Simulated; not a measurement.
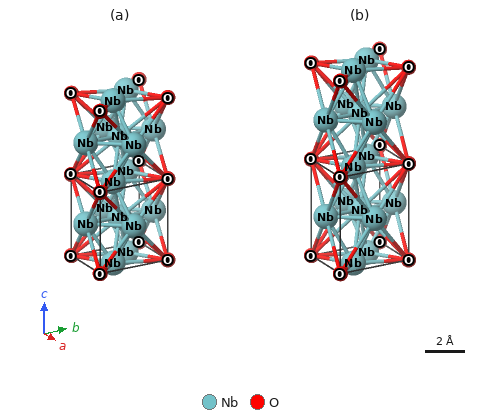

The structure of a crystal of Nb5O (a generated structure, set up in P6/mmm) (coarse preliminary run) before (left) and after (right) a relaxation, at one scale.

The picture is a ball-and-stick view of the cell of the calculation, repeated 1 × 1 × 2 with one cell outlined, seen slightly off an axis.

All numbers below come from DFT PBE, scalar-relativistic, plane waves, PAW.

The input:
```yaml
crystal:
  lattice:
    - [5.11070813, 0.0, 0.0]
    - [-2.55535407, 4.42600307, 0.0]
    - [0.0, 0.0, 4.26869757]
  atoms:
    - { symbol: Nb, position: [0.33333333, 0.66666667, 0.0] }
    - { symbol: Nb, position: [0.66666667, 0.33333333, 0.0] }
    - { symbol: Nb, position: [0.5, 0.0, 0.5] }
    - { symbol: Nb, position: [0.5, 0.5, 0.5] }
    - { symbol: Nb, position: [0.0, 0.5, 0.5] }
    - { symbol: O, position: [0.0, 0.0, 0.0] }
basis:
  ecutwfc: 420
kpoints:
  mp_grid: { grid: [6, 6, 4] }
hamiltonian:
  xc: pbe
scf:
  occupations: { method: gaussian, width: 0.1 }
  lower_state_search: "off"
output:
  forces: true
  stress: true
  eigenvalues: true
relax:
  adjacent_minimum: "off"
  f_tol: 0.04
  max_steps: 70
  cell: { stress_tol: 0.4 }
```

Command:
```bash
dft run input.yaml --threads 1 --pin off --max-ram 2560MiB --backend cpu --events-out ev --progress --plain --runs-dir out
```

What changed between the two?

The energy falls by 2.196 eV per cell of the calculation in 8 accepted moves (11 points after the start). All forces vanish by symmetry, so only the cell relaxes. The pressure goes from 34.27 to 0.06 GPa. The line search rejected the trial step at point 9 of the run, counted from 0. At 2 points the geometry stayed and the basis and grid were re-selected for the new cell (energy shift of 56.7 meV per cell of the calculation at most each time). The atoms keep their places relative to the cell (all moves are under 0.005 Å). Cell: a = b 5.111 → 5.149 Å (+0.7 %), c 4.269 → 5.064 Å (+18.6 %). Volume +20.4 %. Near-neighbour distances that change, for instance: Nb1–Nb3 2.595 → 2.936 Å, Nb3–O6 3.329 → 3.611 Å, Nb1–O6 2.951 → 2.973 Å, Nb1–Nb2 2.951 → 2.973 Å. Among the angles between lasting bonds that change: Nb3–Nb1–Nb3 110.7° → 119.2°, Nb3–Nb1–Nb4 147.0° → 150.7°. The space group stays P6/mmm (No. 191). Cost: 79 s on 1 thread of Arm Neoverse V1 (shared host), peak memory 0.4 GiB.
